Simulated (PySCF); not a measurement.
# Geometry relaxation, with input and output: CH3AlClNO

CH3AlClNO, computed with PBE0-D3(BJ)/def2-SVPD geometry optimisation, gas phase (PySCF 2.14.0).

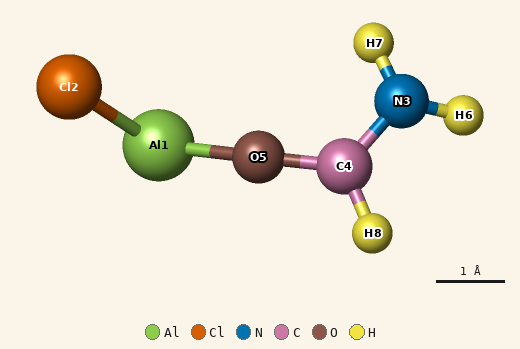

**Figure 1.** The structure as given in the input (ball-and-stick view, seen at a tilt; atoms are numbered from 1 in the order of the input). Sticks mark near contacts.

The input
```
{"job": {"xc": "PBE0", "basis": "def2-SVPD", "d3": "d3bj", "grid": 2, "kind": "geom", "shake": 0.01}, "charge": 0, "multiplicity": 1, "parts": [{"atoms": "0-1", "charge": 0, "multiplicity": 1}, {"atoms": "2-7", "charge": 0, "multiplicity": 1}]}
Al    -0.881587    -0.826462     0.067483
Cl    -0.646618     1.239308     0.058044
N      0.873303    -2.597230     2.834074
C     -0.342806    -2.146634     2.628033
O     -0.633567    -1.293375     1.719969
H      1.015549    -3.523407     3.201325
H      1.577531    -2.294706     2.152931
H     -1.152721    -2.600383     3.206581
```

The first line tells a small driver script what to run in PySCF; the rest is the geometry in Å.

Command:
```bash
OMP_NUM_THREADS=1 python <driver script> task.json out
```

Log
```
step   0  E = -871.79533697  max force = 0.079294
step   1  E = -871.81602501  max force = 0.023772
step   2  E = -871.81605243  max force = 0.018449
step   3  E = -871.81829001  max force = 0.015650
step   4  E = -871.81897348  max force = 0.006510
step   5  E = -871.81949007  max force = 0.004110
step   6  E = -871.81973246  max force = 0.002598
step   7  E = -871.81992944  max force = 0.001835
step   8  E = -871.82015700  max force = 0.002048
step   9  E = -871.82055564  max force = 0.002622
step  10  E = -871.82079433  max force = 0.006319
step  11  E = -871.82317591  max force = 0.014875
step  12  E = -871.82440597  max force = 0.020407
step  13  E = -871.82311938  max force = 0.020319
step  14  E = -871.82743890  max force = 0.011355
step  15  E = -871.82896497  max force = 0.008033
step  16  E = -871.83002909  max force = 0.005581
step  17  E = -871.83021321  max force = 0.006058
step  18  E = -871.83051719  max force = 0.001878
step  19  E = -871.83066395  max force = 0.002278
step  20  E = -871.83081681  max force = 0.003221
step  21  E = -871.83091322  max force = 0.002138
step  22  E = -871.83097237  max force = 0.001515
step  23  E = -871.83100229  max force = 0.000933
step  24  E = -871.83102329  max force = 0.000744
step  25  E = -871.83103010  max force = 0.000706
step  26  E = -871.83103679  max force = 0.000346
optimisation converged
```

Trajectory as extended XYZ (Å, eV, eV/Å), 13 of the 27 frames kept, from step=0 to step=26
```
8
Properties=species:S:1:pos:R:3:forces:R:3 step=0 energy=-23722.75944
Al   -0.8816   -0.8265    0.0675   -0.5902  -1.2952  -2.8874
Cl   -0.6466    1.2393    0.0580    0.2195   1.7114   0.2563
N     0.8733   -2.5972    2.8341    1.3481   0.0131  -0.9860
C    -0.3428   -2.1466    2.6280   -1.6881   1.3756  -1.4137
O    -0.6336   -1.2934    1.7200    0.9959  -1.5784   4.0774
H     1.0155   -3.5234    3.2013   -0.0401  -0.1853   0.4290
H     1.5775   -2.2947    2.1529   -0.1776  -0.0427   0.3983
H    -1.1527   -2.6004    3.2066   -0.0674   0.0014   0.1261
8
Properties=species:S:1:pos:R:3:forces:R:3 step=2 energy=-23723.32314
Al   -0.9553   -0.7862   -0.0433   -0.0383  -0.0243  -0.5488
Cl   -0.8650    1.3890    0.2879    0.0145   0.1190   0.0696
N     0.9150   -2.7046    2.6803   -0.0022   0.6411  -0.8201
C    -0.2916   -2.1462    2.5795   -0.9046  -0.3215   0.4967
O    -0.6721   -1.2182    1.8491    0.9487  -0.5441   0.5859
H     1.0572   -3.5462    3.2208   -0.0701   0.1006   0.0495
H     1.6555   -2.3976    2.0599    0.0958  -0.0269   0.0745
H    -1.0332   -2.6345    3.2352   -0.0439   0.0560   0.0927
8
Properties=species:S:1:pos:R:3:forces:R:3 step=4 energy=-23723.40263
Al   -0.8990   -0.8127   -0.0636   -0.0055   0.0203  -0.3347
Cl   -0.7785    1.3570    0.3372    0.0102   0.0531   0.0315
N     0.8875   -2.6787    2.6350   -0.0224  -0.1720  -0.0708
C    -0.3478   -2.1868    2.6059    0.1341   0.2370  -0.0009
O    -0.6884   -1.2640    1.8595   -0.1121  -0.1735   0.3173
H     1.1187   -3.4788    3.2057    0.0095   0.0358   0.0219
H     1.5817   -2.3300    1.9849   -0.0037   0.0253   0.0337
H    -1.0637   -2.6503    3.3046   -0.0100  -0.0260   0.0021
8
Properties=species:S:1:pos:R:3:forces:R:3 step=6 energy=-23723.42328
Al   -0.8435   -0.7994   -0.1285    0.0202   0.0833  -0.0510
Cl   -0.7878    1.3552    0.4073    0.0087  -0.0466  -0.0295
N     0.8699   -2.7054    2.5944    0.0647  -0.0116   0.0459
C    -0.3576   -2.1932    2.6055    0.0448   0.0306  -0.0078
O    -0.7328   -1.3026    1.8437   -0.1336  -0.0178   0.0572
H     1.1465   -3.4210    3.2493   -0.0107  -0.0282  -0.0092
H     1.5606   -2.3479    1.9467    0.0010   0.0000  -0.0183
H    -1.0448   -2.6301    3.3509    0.0049  -0.0096   0.0128
8
Properties=species:S:1:pos:R:3:forces:R:3 step=9 energy=-23723.44568
Al   -0.9412   -0.8242   -0.1438   -0.0179  -0.1215   0.0745
Cl   -0.3778    1.2072    0.5330    0.0400   0.0439   0.0440
N     0.8562   -2.5660    2.5327   -0.1051   0.0588  -0.0140
C    -0.4394   -2.2578    2.6255    0.1282  -0.1143   0.0505
O    -1.0303   -1.4896    1.8728   -0.0673   0.1047  -0.1348
H     1.2834   -3.2136    3.1774    0.0115   0.0039  -0.0078
H     1.4325   -2.1337    1.8219    0.0163   0.0018   0.0004
H    -0.9729   -2.7666    3.4499   -0.0057   0.0226  -0.0127
8
Properties=species:S:1:pos:R:3:forces:R:3 step=11 energy=-23723.51698
Al   -1.1910   -0.8448    0.0029   -0.0726  -0.0218  -0.0011
Cl    0.2646    0.7173    0.6657    0.2314   0.0947   0.0012
N     0.7956   -2.3808    2.4494    0.2546  -0.4678   0.2030
C    -0.5188   -2.2988    2.6156    0.4353   0.5812  -0.1564
O    -1.2031   -1.5254    1.9450   -0.7649  -0.2732  -0.0257
H     1.3613   -3.0061    3.0028   -0.0167  -0.0370   0.0239
H     1.2625   -1.7778    1.7821   -0.0674   0.1879  -0.0392
H    -0.9604   -2.9279    3.4058    0.0002  -0.0640  -0.0056
8
Properties=species:S:1:pos:R:3:forces:R:3 step=13 energy=-23723.51544
Al   -1.4709   -0.3744    0.4346   -0.3360   0.0159   0.1056
Cl    0.7895   -0.1834    0.4484    0.3822   0.7914  -0.7085
N     0.7625   -2.2353    2.3747   -0.5297  -0.4079   1.0448
C    -0.5462   -2.2787    2.6078    1.0273  -0.7360  -0.1550
O    -1.3607   -1.4463    2.1950   -0.4313   0.3526  -0.0950
H     1.3819   -2.9637    2.6974   -0.1238  -0.0379   0.1316
H     1.1439   -1.3928    1.9441    0.0997  -0.0541  -0.3379
H    -0.8894   -3.1698    3.1673   -0.0883   0.0760   0.0144
8
Properties=species:S:1:pos:R:3:forces:R:3 step=15 energy=-23723.67451
Al   -1.4754   -0.4931    0.2758   -0.0911   0.0248   0.0045
Cl    0.6582    0.3025    0.5018    0.1118  -0.1221   0.0818
N     0.7945   -2.2790    2.4549   -0.0806   0.2245  -0.4131
C    -0.5208   -2.3369    2.5766   -0.1774  -0.1302   0.4038
O    -1.3547   -1.5915    2.0401    0.3006  -0.0969  -0.2098
H     1.3907   -2.9152    2.9623   -0.0404  -0.0420  -0.0469
H     1.1998   -1.5924    1.8125   -0.0107   0.1454   0.1123
H    -0.8815   -3.1388    3.2454   -0.0121  -0.0034   0.0673
8
Properties=species:S:1:pos:R:3:forces:R:3 step=17 energy=-23723.70847
Al   -1.4735   -0.4228    0.3629   -0.0989  -0.0043   0.0626
Cl    0.7599    0.1419    0.4624    0.0704   0.0209  -0.0174
N     0.7689   -2.2388    2.4308    0.0443  -0.3115   0.1903
C    -0.5333   -2.3605    2.6018    0.1960   0.2279  -0.1335
O    -1.3613   -1.5978    2.0790   -0.2675  -0.0676  -0.0734
H     1.4087   -2.8878    2.8633    0.0276   0.0065  -0.0024
H     1.1113   -1.4860    1.8222    0.0311   0.0786  -0.0294
H    -0.8700   -3.1928    3.2468   -0.0029   0.0497   0.0033
8
Properties=species:S:1:pos:R:3:forces:R:3 step=20 energy=-23723.72490
Al   -1.5389   -0.2966    0.4731    0.0647   0.0272   0.0157
Cl    0.7621    0.1004    0.4151   -0.0654  -0.0536   0.0364
N     0.7849   -2.2425    2.4437    0.0119   0.1465  -0.1568
C    -0.5192   -2.3752    2.5642   -0.1656  -0.0396   0.0705
O    -1.3750   -1.6597    2.0126    0.1573  -0.0329  -0.0371
H     1.4123   -2.8770    2.9140    0.0041   0.0126   0.0049
H     1.1421   -1.4955    1.8274   -0.0189  -0.0551   0.0499
H    -0.8576   -3.1984    3.2191    0.0118  -0.0051   0.0165
8
Properties=species:S:1:pos:R:3:forces:R:3 step=22 energy=-23723.72913
Al   -1.5445   -0.2661    0.5080    0.0779   0.0368  -0.0103
Cl    0.7671    0.0904    0.4312   -0.0661  -0.0197   0.0041
N     0.7831   -2.2413    2.4370    0.0162   0.0104  -0.0284
C    -0.5194   -2.3904    2.5507   -0.0299   0.0324   0.0040
O    -1.3696   -1.7003    1.9607    0.0028  -0.0554   0.0175
H     1.4176   -2.8423    2.9411   -0.0011   0.0062   0.0034
H     1.1331   -1.5003    1.8109   -0.0015  -0.0071   0.0091
H    -0.8568   -3.1940    3.2296    0.0017  -0.0036   0.0006
8
Properties=species:S:1:pos:R:3:forces:R:3 step=24 energy=-23723.73052
Al   -1.5423   -0.2170    0.5523    0.0161   0.0244  -0.0167
Cl    0.7645    0.0741    0.4103   -0.0096  -0.0123   0.0079
N     0.7829   -2.2452    2.4349    0.0123   0.0055   0.0187
C    -0.5199   -2.3999    2.5422    0.0121   0.0181  -0.0275
O    -1.3674   -1.7215    1.9364   -0.0358  -0.0383   0.0258
H     1.4168   -2.8279    2.9606    0.0036  -0.0030  -0.0064
H     1.1335   -1.5073    1.8068    0.0012  -0.0017  -0.0050
H    -0.8576   -3.1997    3.2258    0.0000   0.0074   0.0032
8
Properties=species:S:1:pos:R:3:forces:R:3 step=26 energy=-23723.73089
Al   -1.5384   -0.1960    0.5668   -0.0164   0.0026  -0.0022
Cl    0.7648    0.0626    0.4008    0.0178  -0.0011   0.0008
N     0.7824   -2.2436    2.4365   -0.0005   0.0103   0.0021
C    -0.5207   -2.4023    2.5394    0.0008  -0.0013  -0.0030
O    -1.3709   -1.7316    1.9293   -0.0049  -0.0080   0.0048
H     1.4159   -2.8238    2.9653    0.0013  -0.0017  -0.0032
H     1.1338   -1.5097    1.8045    0.0010  -0.0031  -0.0013
H    -0.8563   -3.1999    3.2266    0.0008   0.0023   0.0021
```

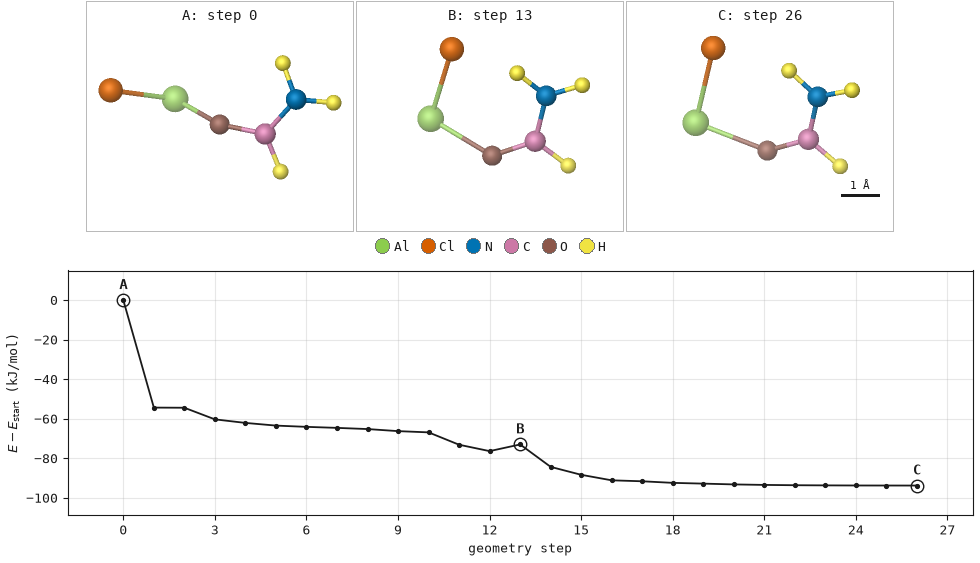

**Figure 2.** Frames of the relaxation (ball-and-stick view, seen at a tilt) above the curves, on which the letters mark them (steps are counted from 0).

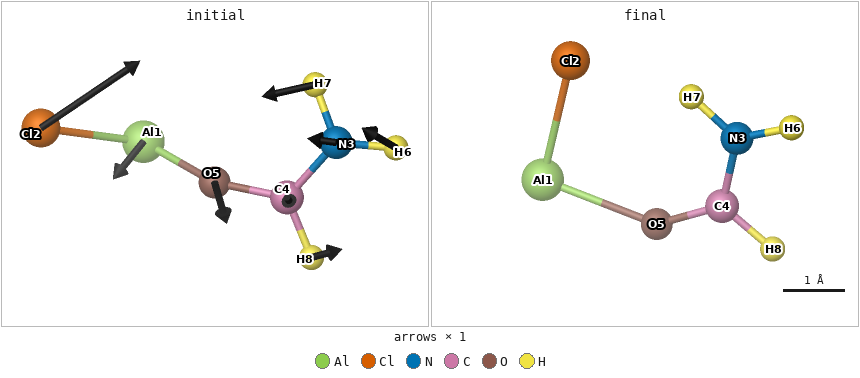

**Figure 3.** Before (left) and after (right) the relaxation, at one scale (ball-and-stick view, seen at a tilt). The black arrows give the displacements, at true length. Cl2 moves most after the best rigid fit: 2.02 Å. Largest moves by element: Cl 2.02 Å, H 0.92 Å, Al 0.87 Å, O 0.85 Å, N 0.50 Å, C 0.33 Å. Among the contacts that change: Al1–O5 1.735 → 2.060 Å, Al1–Cl2 2.079 → 2.324 Å, C4–O5 1.280 → 1.243 Å, C4–H8 1.094 → 1.105 Å. Among the angles that change: Cl2–Al1–O5 104.8° → 92.8°, Al1–O5–C4 152.6° → 141.5°, H6–N3–H7 114.6° → 121.1°. After 26 geometry steps the energy has fallen by 93.7 kJ/mol. The largest force component goes from 4.1 to 0.018 eV/Å. (Atoms are counted from 1 in the order of the input.)

Summary

| quantity | value |
| --- | --- |
| outcome | converged |
| total energy | −871.831037 hartree |
| dipole moment | 6.55 D |
| point group | Cs |
| hardware | 1 CPU thread, shared host |
| wall time | 3.6 min |
| peak memory | 0.58 GiB |

Hardware: one thread of Arm Neoverse V1. The machine was shared with other jobs.
